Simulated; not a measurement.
**Run report: HfNH₃Cl₃F, nudged elastic band**

System: HfNH₃Cl₃F.
Method: RKS PBE/def2-SVP.

It belongs to a series of runs on one base structure; here: band between the two ends.

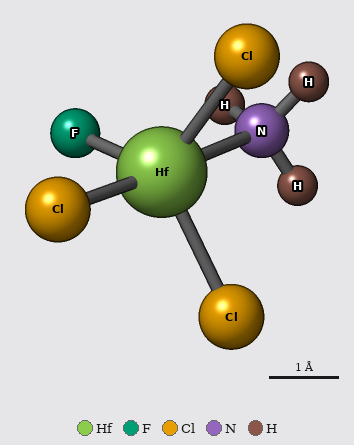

**Figure 1.** The input geometry (ball-and-stick view, seen at a tilt). Sticks mark near contacts. Bond lengths as drawn: Cl–Hf 2.37 to 2.38 Å, F–Hf 1.92 Å, Hf–N 2.46 Å and H–N 1.03 Å.

### The input
```yaml
crystal:
  periodic: [false, false, false]
  atoms:
    - { symbol: Hf, position_ang: [-0.072867, 0.012785, 0.06612] }
    - { symbol: F, position_ang: [0.390545, -0.166963, 1.921761] }
    - { symbol: Cl, position_ang: [2.118162, 0.036157, -0.830155] }
    - { symbol: Cl, position_ang: [-0.826399, 2.155557, -0.657618] }
    - { symbol: Cl, position_ang: [-0.937369, -1.919219, -1.031242] }
    - { symbol: "N", position_ang: [-2.288467, -0.025014, 1.130776] }
    - { symbol: H, position_ang: [-2.847871, -0.840214, 0.840492] }
    - { symbol: H, position_ang: [-2.841895, 0.815436, 0.910032] }
    - { symbol: H, position_ang: [-2.204138, -0.068524, 2.157232] }
basis:
  gaussian: { orbitals: def2-SVP }
hamiltonian:
  xc: pbe
neb:
  order_check: false
  images: 7
  f_tol: 0.05
  max_iterations: 60
  final_atoms:
    - { symbol: Hf, position_ang: [-0.43168735, 0.57596286, -0.15409652] }
    - { symbol: F, position_ang: [-0.95355555, 1.94396249, 1.08988672] }
    - { symbol: Cl, position_ang: [1.17129429, -1.01885237, 0.59476535] }
    - { symbol: Cl, position_ang: [0.94016721, 1.89973317, -1.56047791] }
    - { symbol: Cl, position_ang: [-2.07089673, -0.13356301, -1.72959616] }
    - { symbol: "N", position_ang: [-1.86753947, -0.66925369, 1.37960062] }
    - { symbol: H, position_ang: [-1.92322887, -1.67367457, 1.15731926] }
    - { symbol: H, position_ang: [-2.83651881, -0.31750064, 1.37546756] }
    - { symbol: H, position_ang: [-1.53833372, -0.60681325, 2.35452908] }
  initial_path:
    images:
      - { positions_ang: [[-0.072867, 0.012785, 0.06612], [0.390545, -0.166963, 1.921761], [2.118162, 0.036157, -0.830155], [-0.826399, 2.155557, -0.657618], [-0.937369, -1.919219, -1.031242], [-2.288467, -0.025014, 1.130776], [-2.847871, -0.840214, 0.840492], [-2.841895, 0.815436, 0.910032], [-2.204138, -0.068524, 2.157232]] }
      - { positions_ang: [[-0.05321069, 0.0126999, 0.05271315], [0.28756781, -0.13687768, 2.02671722], [2.18656296, 0.035406, -0.82229729], [-0.91265179, 2.13907781, -0.69022948], [-0.99582059, -1.94482374, -0.99651253], [-2.31267367, -0.0205238, 1.04207269], [-2.91079064, -0.78052521, 0.69688944], [-2.80158622, 0.75635693, 1.08457604], [-1.99769618, -0.06078921, 2.11346877]] }
      - { positions_ang: [[-0.03355437, 0.01261481, 0.0393063], [0.18459063, -0.10679236, 2.13167345], [2.25496391, 0.03465499, -0.81443958], [-0.99890458, 2.12259862, -0.72284097], [-1.05427217, -1.97042848, -0.96178307], [-2.33688034, -0.01603361, 0.95336938], [-2.97371027, -0.72083642, 0.55328688], [-2.76127744, 0.69727786, 1.25912007], [-1.79125437, -0.05305441, 2.06970554]] }
      - { positions_ang: [[-0.01389806, 0.01252971, 0.02589945], [0.08161344, -0.07670704, 2.23662967], [2.32336487, 0.03390399, -0.80658188], [-1.08515737, 2.10611944, -0.75545245], [-1.11272376, -1.99603322, -0.9270536], [-2.36108701, -0.01154341, 0.86466607], [-3.03662991, -0.66114763, 0.40968432], [-2.72096867, 0.63819879, 1.43366411], [-1.58481255, -0.04531962, 2.02594232]] }
      - { positions_ang: [[0.00575826, 0.01244461, 0.0124926], [-0.02136374, -0.04662172, 2.34158589], [2.39176583, 0.03315299, -0.79872417], [-1.17141015, 2.08964025, -0.78806393], [-1.17117534, -2.02163796, -0.89232414], [-2.38529369, -0.00705322, 0.77596275], [-3.09954954, -0.60145884, 0.26608176], [-2.68065989, 0.57911972, 1.60820815], [-1.37837074, -0.03758483, 1.98217909]] }
      - { positions_ang: [[-0.10360314, 0.15332417, -0.02915468], [-0.25441169, 0.45102433, 2.0286611], [2.08664794, -0.22984835, -0.45035179], [-0.64351581, 2.04216348, -0.98116742], [-1.39610569, -1.54961922, -1.10164214], [-2.25585513, -0.17260334, 0.92687222], [-2.80546937, -0.86951277, 0.48889113], [-2.71962462, 0.35496463, 1.550023], [-1.41836148, -0.17989193, 2.07526659]] }
      - { positions_ang: [[-0.21296455, 0.29420374, -0.07080196], [-0.48745964, 0.94867039, 1.71573631], [1.78153006, -0.49284969, -0.10197941], [-0.11562147, 1.99468671, -1.17427092], [-1.62103603, -1.07760049, -1.31096015], [-2.12641658, -0.33815345, 1.07778169], [-2.51138921, -1.13756671, 0.71170051], [-2.75858935, 0.13080954, 1.49183785], [-1.45835223, -0.32219904, 2.16835409]] }
      - { positions_ang: [[-0.32232595, 0.4350833, -0.11244924], [-0.7205076, 1.44631644, 1.40281151], [1.47641217, -0.75585103, 0.24639297], [0.41227287, 1.94720994, -1.36737441], [-1.84596638, -0.60558175, -1.52027815], [-1.99697803, -0.50370357, 1.22869115], [-2.21730904, -1.40562064, 0.93450989], [-2.79755408, -0.09334555, 1.4336527], [-1.49834297, -0.46450615, 2.26144158]] }
      - { positions_ang: [[-0.43168735, 0.57596286, -0.15409652], [-0.95355555, 1.94396249, 1.08988672], [1.17129429, -1.01885237, 0.59476535], [0.94016721, 1.89973317, -1.56047791], [-2.07089673, -0.13356301, -1.72959616], [-1.86753947, -0.66925369, 1.37960062], [-1.92322887, -1.67367457, 1.15731926], [-2.83651881, -0.31750064, 1.37546756], [-1.53833372, -0.60681325, 2.35452908]] }
```

Launch command:
```bash
dft run input.yaml --threads 4 --pin off --max-ram 5120MiB --backend cpu --events-out ev --progress --plain --runs-dir out
```

### What the program printed
```
Engine: dft, aarch64-unknown-linux-gnu
Functional definition: PBE
  parameter kappa = 0.804
  parameter beta = 0.06672455060314922
  exchange = pbe_x(kappa = kappa, mu = beta*pi^2/3)
  correlation = pbe_c(beta = beta)
1393 factors; their error is unknown
mean field evaluation 1: about -43098.6275 eV, gradient 6.4e1 eV
mean field evaluation 2: about -43052.9957 eV, gradient 1.7e2 eV
mean field evaluation 4: about -43106.0041 eV, gradient 1.4e1 eV
mean field evaluation 8: about -43106.3283 eV, gradient 1.1e-1 eV
mean field evaluation 16: about -43106.2177 eV, gradient 1.1e-3 eV
mean field -43106.21770895 eV, -1584.1242823602 hartree, gradient 4.9e-5 eV, S^2 0.000000; 0 other end points of the search recorded, 0 dependent functions left out
the calculation of the forces begins
reference -43106.21778850 eV, -1584.1242852835 hartree; 41, 41 occupied and 88, 88 virtual orbitals, 1393 factors
1393 factors; their error is unknown
mean field evaluation 32: about -43106.2326 eV, gradient 1.2e-1 eV
mean field -43106.23265741 eV, -1584.1248317059 hartree, gradient 3.0e-5 eV, S^2 0.000000; 0 other end points of the search recorded, 0 dependent functions left out
[... from here on the field's lines of each further geometry are left out, up to the last ...]
NEB iter   1: max|band force component| = 8.534e0 eV/Å  barrier→ = 5.0665 eV  barrier← = 5.0814 eV  Δτ_max = 0.2000 Å  (273 SCF iters)
NEB iter   2: max|band force component| = 2.573e0 eV/Å  barrier→ = 2.5534 eV  barrier← = 2.5684 eV  Δτ_max = 0.1986 Å  (259 SCF iters)
NEB iter   3: max|band force component| = 3.538e0 eV/Å  barrier→ = 1.6613 eV  barrier← = 1.6762 eV  Δτ_max = 0.0997 Å  (244 SCF iters)
NEB iter   4: max|band force component| = 1.689e0 eV/Å  barrier→ = 1.3731 eV  barrier← = 1.3881 eV  Δτ_max = 0.1967 Å  (239 SCF iters)
NEB iter   5: max|band force component| = 2.195e0 eV/Å  barrier→ = 0.9087 eV  barrier← = 0.9236 eV  Δτ_max = 0.2000 Å  (232 SCF iters)
NEB iter   6: max|band force component| = 2.110e0 eV/Å  barrier→ = 0.6298 eV  barrier← = 0.6447 eV  Δτ_max = 0.1954 Å  (239 SCF iters)
NEB iter   7: max|band force component| = 1.733e0 eV/Å  barrier→ = 0.4727 eV  barrier← = 0.4877 eV  Δτ_max = 0.2000 Å  (227 SCF iters)
NEB iter   8: max|band force component| = 1.281e0 eV/Å  barrier→ = 0.3882 eV  barrier← = 0.4031 eV  Δτ_max = 0.2000 Å  (234 SCF iters)
NEB iter   9: max|band force component| = 1.068e0 eV/Å  barrier→ = 0.3659 eV  barrier← = 0.3808 eV  Δτ_max = 0.1947 Å  (235 SCF iters)
NEB iter  10: max|band force component| = 9.271e-1 eV/Å  barrier→ = 0.3648 eV  barrier← = 0.3798 eV  Δτ_max = 0.1969 Å  (235 SCF iters)
NEB iter  11: max|band force component| = 7.881e-1 eV/Å  barrier→ = 0.3545 eV  barrier← = 0.3694 eV  Δτ_max = 0.1940 Å  (230 SCF iters)
NEB iter  12: max|band force component| = 6.545e-1 eV/Å  barrier→ = 0.3020 eV  barrier← = 0.3169 eV  Δτ_max = 0.1759 Å  (224 SCF iters)
NEB iter  13: max|band force component| = 2.725e-1 eV/Å  barrier→ = 0.2489 eV  barrier← = 0.2638 eV  CI = image 4  Δτ_max = 0.1788 Å  (220 SCF iters)
NEB iter  14: max|band force component| = 2.225e-1 eV/Å  barrier→ = 0.2366 eV  barrier← = 0.2516 eV  CI = image 4  Δτ_max = 0.2000 Å  (213 SCF iters)
NEB iter  15: max|band force component| = 1.611e0 eV/Å  barrier→ = 0.6945 eV  barrier← = 0.7094 eV  CI = image 6  Δτ_max = 0.1006 Å  (210 SCF iters)
NEB iter  16: max|band force component| = 1.278e0 eV/Å  barrier→ = 0.4297 eV  barrier← = 0.4446 eV  CI = image 6  Δτ_max = 0.2000 Å  (209 SCF iters)
NEB iter  17: max|band force component| = 6.209e-1 eV/Å  barrier→ = 0.2291 eV  barrier← = 0.2441 eV  CI = image 4  Δτ_max = 0.1459 Å  (217 SCF iters)
NEB iter  18: max|band force component| = 2.609e-1 eV/Å  barrier→ = 0.2314 eV  barrier← = 0.2464 eV  CI = image 4  Δτ_max = 0.1684 Å  (215 SCF iters)
NEB iter  19: max|band force component| = 1.819e-1 eV/Å  barrier→ = 0.2317 eV  barrier← = 0.2467 eV  CI = image 4  Δτ_max = 0.0971 Å  (213 SCF iters)
NEB iter  20: max|band force component| = 2.224e-1 eV/Å  barrier→ = 0.2317 eV  barrier← = 0.2466 eV  CI = image 4  Δτ_max = 0.0491 Å  (210 SCF iters)
NEB iter  21: max|band force component| = 1.499e-1 eV/Å  barrier→ = 0.2317 eV  barrier← = 0.2467 eV  CI = image 4  Δτ_max = 0.0489 Å  (211 SCF iters)
NEB iter  22: max|band force component| = 5.919e-2 eV/Å  barrier→ = 0.2318 eV  barrier← = 0.2467 eV  CI = image 4  Δτ_max = 0.0490 Å  (210 SCF iters)
NEB iter  23: max|band force component| = 6.305e-2 eV/Å  barrier→ = 0.2318 eV  barrier← = 0.2467 eV  CI = image 4  Δτ_max = 0.0245 Å  (211 SCF iters)
NEB iter  24: max|band force component| = 5.803e-2 eV/Å  barrier→ = 0.2317 eV  barrier← = 0.2467 eV  CI = image 4  Δτ_max = 0.0245 Å  (215 SCF iters)
NEB iter  25: max|band force component| = 5.546e-2 eV/Å  barrier→ = 0.2317 eV  barrier← = 0.2467 eV  CI = image 4  Δτ_max = 0.0490 Å  (212 SCF iters)
the calculation of the forces begins
reference -43106.19528102 eV, -1584.1234581488 hartree; 41, 41 occupied and 88, 88 virtual orbitals, 1393 factors
1393 factors; their error is unknown
mean field evaluation 1664: about -43105.9860 eV, gradient 6.7e-5 eV
mean field -43105.98602400 eV, -1584.1157680951 hartree, gradient 1.0e-5 eV, S^2 0.000000; 1 other end points of the search recorded, 0 dependent functions left out
the calculation of the forces begins
reference -43105.98610486 eV, -1584.1157710669 hartree; 41, 41 occupied and 88, 88 virtual orbitals, 1393 factors
NEB iter  26: max|band force component| = 4.609e-2 eV/Å  barrier→ = 0.2317 eV  barrier← = 0.2466 eV  CI = image 4  Δτ_max = 0.0000 Å  (559 SCF iters)
```

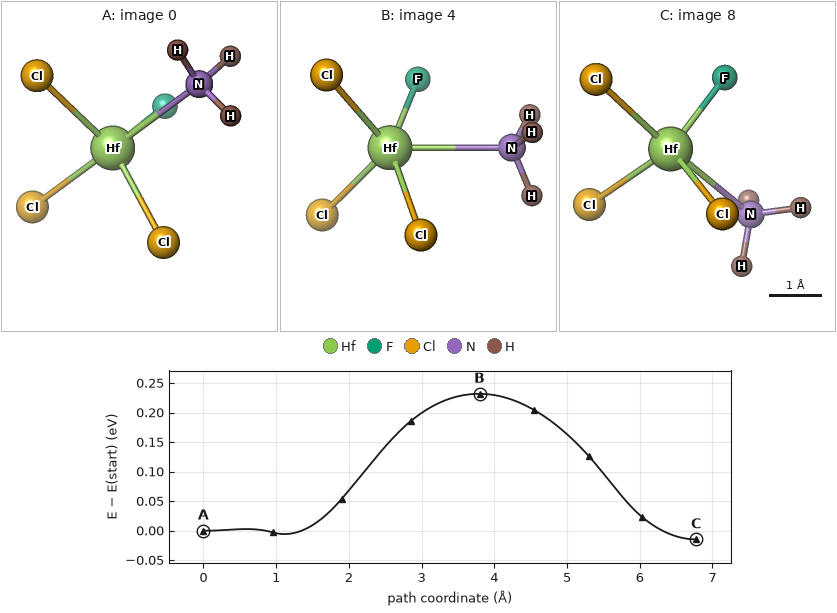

**Figure 2.** Images of the last band (counted from 0; ball-and-stick, seen at a tilt) above the energy along the path; the line is a cubic interpolation that uses the forces. The highest image is number 4, 0.232 eV above the start and 0.247 eV above the end (the climbing image); the end lies 0.015 eV below the start. The path is 6.77 Å long. The band converged in 26 iterations.

```
Total energy: -43105.98610486 eV, -1584.1157710669 hartree
Atom 0 at    -0.265960     0.359307    -0.051931 Å, force    -0.001609     0.001989     0.000504 eV/Å
Atom 1 at     0.064285     1.011174     1.751814 Å, force    -0.001189     0.002317    -0.001269 eV/Å
Atom 2 at     1.766337    -0.802716    -0.334782 Å, force    -0.000122    -0.001804    -0.001898 eV/Å
Atom 3 at    -0.338429     2.448842    -1.141891 Å, force     0.001113     0.001346     0.002029 eV/Å
Atom 4 at    -1.641301    -0.916750    -1.589411 Å, force     0.001579    -0.002696     0.001698 eV/Å
Atom 5 at    -2.055933    -0.431664     1.309247 Å, force     0.005787    -0.005305     0.004385 eV/Å
Atom 6 at    -2.175071    -1.453951     1.248971 Å, force    -0.002687     0.002342    -0.002069 eV/Å
Atom 7 at    -2.963825    -0.037915     1.018905 Å, force     0.000345     0.001142     0.003214 eV/Å
Atom 8 at    -1.900404    -0.176326     2.296476 Å, force    -0.003217     0.000670    -0.006593 eV/Å
Dipole moment:    -0.897473    -0.354160     0.822561 e Å
this run last wrote the band of iteration 26 to [file]
```

### The last band as extended XYZ (Å, eV, eV/Å)
```
9
Properties=species:S:1:pos:R:3:forces:R:3 image=0 energy=-43106.21771
Hf   -0.0729    0.0128    0.0661   -0.0207   0.0038  -0.0053
F     0.3905   -0.1670    1.9218    0.0018  -0.0036   0.0040
Cl    2.1182    0.0362   -0.8302    0.0002  -0.0009  -0.0015
Cl   -0.8264    2.1556   -0.6576    0.0053  -0.0049   0.0006
Cl   -0.9374   -1.9192   -1.0312    0.0076   0.0041   0.0019
N    -2.2885   -0.0250    1.1308    0.0153  -0.0056   0.0055
H    -2.8479   -0.8402    0.8405    0.0000   0.0078   0.0008
H    -2.8419    0.8154    0.9100   -0.0060  -0.0039   0.0001
H    -2.2041   -0.0685    2.1572   -0.0035   0.0031  -0.0061
9
Properties=species:S:1:pos:R:3:forces:R:3 image=1 energy=-43106.22070
Hf   -0.0748   -0.0281    0.0648   -0.0012   0.0091   0.0034
F     0.4184   -0.4459    1.8724   -0.0090   0.0326  -0.0005
Cl    2.0855    0.1029   -0.8979    0.0001  -0.0298   0.0147
Cl   -0.7879    2.1986   -0.4276    0.0184   0.0192  -0.0179
Cl   -0.9915   -1.8552   -1.1518   -0.0198   0.0266  -0.0137
N    -2.2760   -0.0082    1.1337   -0.0102  -0.0188   0.0031
H    -2.6829   -0.9427    1.2881    0.0212  -0.0082   0.0000
H    -2.9564    0.5239    0.5713   -0.0043  -0.0259   0.0069
H    -2.2447    0.4547    2.0544    0.0048  -0.0047   0.0040
9
Properties=species:S:1:pos:R:3:forces:R:3 image=2 energy=-43106.16427
Hf   -0.1192    0.1281    0.0201    0.0037  -0.0257   0.0016
F     0.3364   -0.0004    1.8900    0.0087  -0.0735   0.0014
Cl    2.0793   -0.2864   -0.7555    0.0146   0.0492  -0.0434
Cl   -0.6262    2.3398   -0.6476   -0.0315  -0.0122   0.0370
Cl   -1.2118   -1.5358   -1.3131    0.0407  -0.0558   0.0119
N    -2.2472   -0.1085    1.1801    0.0085   0.0567  -0.0040
H    -2.4276   -1.1148    1.3137   -0.0205   0.0221   0.0140
H    -3.0791    0.2638    0.7002    0.0001   0.0159  -0.0178
H    -2.2149    0.3141    2.1195   -0.0244   0.0232  -0.0007
9
Properties=species:S:1:pos:R:3:forces:R:3 image=3 energy=-43106.03247
Hf   -0.1917    0.2571   -0.0146    0.0033  -0.0074  -0.0018
F     0.2454    0.5223    1.8572    0.0202  -0.0507   0.0114
Cl    1.9419   -0.6107   -0.5492    0.0177   0.0249  -0.0332
Cl   -0.4812    2.4208   -0.9016   -0.0245  -0.0021   0.0247
Cl   -1.4075   -1.2406   -1.4698    0.0247  -0.0370   0.0134
N    -2.1754   -0.2574    1.2430    0.0107   0.0320  -0.0002
H    -2.2940   -1.2806    1.2860   -0.0170   0.0096   0.0080
H    -3.0550    0.1023    0.8449   -0.0168   0.0087  -0.0146
H    -2.0928    0.0868    2.2114   -0.0183   0.0219  -0.0076
9
Properties=species:S:1:pos:R:3:forces:R:3 image=4 energy=-43105.98602
Hf   -0.2660    0.3593   -0.0519   -0.0016   0.0020   0.0005
F     0.0643    1.0112    1.7518   -0.0012   0.0023  -0.0013
Cl    1.7663   -0.8027   -0.3348   -0.0001  -0.0018  -0.0019
Cl   -0.3384    2.4488   -1.1419    0.0011   0.0013   0.0020
Cl   -1.6413   -0.9167   -1.5894    0.0016  -0.0027   0.0017
N    -2.0559   -0.4317    1.3092    0.0058  -0.0053   0.0044
H    -2.1751   -1.4540    1.2490   -0.0027   0.0023  -0.0021
H    -2.9638   -0.0379    1.0189    0.0003   0.0011   0.0032
H    -1.9004   -0.1763    2.2965   -0.0032   0.0007  -0.0066
9
Properties=species:S:1:pos:R:3:forces:R:3 image=5 energy=-43106.01343
Hf   -0.2805    0.4094   -0.0482   -0.0010   0.0197   0.0149
F    -0.2238    1.3281    1.6634   -0.0239   0.0244  -0.0249
Cl    1.6570   -0.9305   -0.0093   -0.0164  -0.0089   0.0201
Cl    0.0094    2.3826   -1.3160    0.0294  -0.0030  -0.0136
Cl   -1.7317   -0.6792   -1.6483   -0.0236   0.0172  -0.0136
N    -2.0131   -0.5313    1.3091   -0.0101  -0.0211   0.0143
H    -2.1640   -1.5429    1.1814    0.0175  -0.0029  -0.0017
H    -2.9152   -0.0937    1.0656    0.0156  -0.0014   0.0103
H    -1.8484   -0.3426    2.3097    0.0126  -0.0240  -0.0057
9
Properties=species:S:1:pos:R:3:forces:R:3 image=6 energy=-43106.09111
Hf   -0.3281    0.4799   -0.0825   -0.0117   0.0121  -0.0197
F    -0.4617    1.5548    1.5203   -0.0527   0.0558  -0.0326
Cl    1.4878   -1.0107    0.1455   -0.0447  -0.0056   0.0265
Cl    0.3369    2.2975   -1.4450    0.0650  -0.0138  -0.0163
Cl   -1.9282   -0.3871   -1.6605   -0.0187   0.0496   0.0079
N    -1.9427   -0.6216    1.3426    0.0179  -0.0649   0.0359
H    -1.9814   -1.6501    1.2856    0.0111   0.0012  -0.0253
H    -2.8825   -0.2962    1.0682    0.0239  -0.0247   0.0367
H    -1.8104   -0.3666    2.3331    0.0099  -0.0097  -0.0130
9
Properties=species:S:1:pos:R:3:forces:R:3 image=7 energy=-43106.19520
Hf   -0.3887    0.5446   -0.1286   -0.0337   0.0154  -0.0110
F    -0.7123    1.7777    1.3150   -0.0448   0.0304  -0.0302
Cl    1.2851   -1.0683    0.3315   -0.0275  -0.0068   0.0249
Cl    0.6937    2.0990   -1.5496    0.0514  -0.0211  -0.0106
Cl   -2.0861   -0.1544   -1.6627   -0.0125   0.0453  -0.0087
N    -1.8818   -0.6715    1.3731    0.0174  -0.0048   0.0234
H    -1.8022   -1.6983    1.3594    0.0121  -0.0151  -0.0171
H    -2.8577   -0.4576    1.1179    0.0159  -0.0241   0.0158
H    -1.7604   -0.3712    2.3515    0.0216  -0.0192   0.0135
9
Properties=species:S:1:pos:R:3:forces:R:3 image=8 energy=-43106.23266
Hf   -0.4317    0.5760   -0.1541   -0.0028  -0.0030   0.0014
F    -0.9536    1.9440    1.0899    0.0009   0.0001  -0.0005
Cl    1.1713   -1.0189    0.5948    0.0017   0.0019  -0.0001
Cl    0.9402    1.8997   -1.5605   -0.0011  -0.0010   0.0010
Cl   -2.0709   -0.1336   -1.7296    0.0013   0.0004   0.0006
N    -1.8675   -0.6693    1.3796    0.0042   0.0047  -0.0043
H    -1.9232   -1.6737    1.1573   -0.0024  -0.0036  -0.0014
H    -2.8365   -0.3175    1.3755   -0.0024   0.0008   0.0018
H    -1.5383   -0.6068    2.3545    0.0005  -0.0002   0.0014
```

### Results in brief

| quantity | value |
| --- | --- |
| outcome | converged |
| highest image above the start | 0.232 eV |
| highest image above the end | 0.247 eV |
| hardware | 4 threads of Arm Neoverse V1, 24 GiB of memory available, shared host |
| wall time | 6 min (CPU time 23 min) |
| peak memory | 0.21 GiB |

### Remarks

Whether the highest image is a saddle point, and of what order, was not checked.
